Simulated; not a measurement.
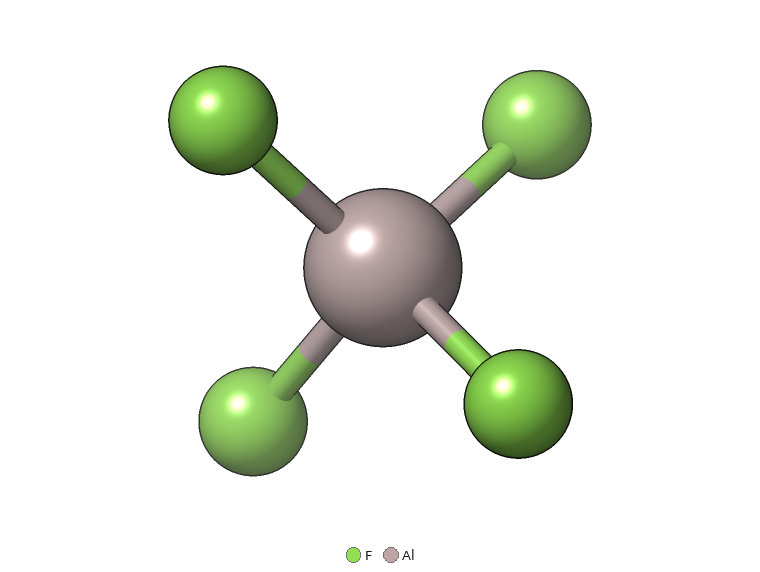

State: charge −1, singlet. The computed structure is the end point of a PBE0-D4/def2-TZVPD optimisation. No frequency run is at hand to confirm it as a minimum. Properties computed with RHF-CCSD(T), frozen core/def2-TZVPPD.

Estimate the T1 diagnostic.

0.013.

Time and hardware: the CCSD(T)/def2-TZVPPD run behind this (5 atoms in its input) took 54 s on 2 threads of AMD EPYC 7R13. The host was shared, and the program was a development build.
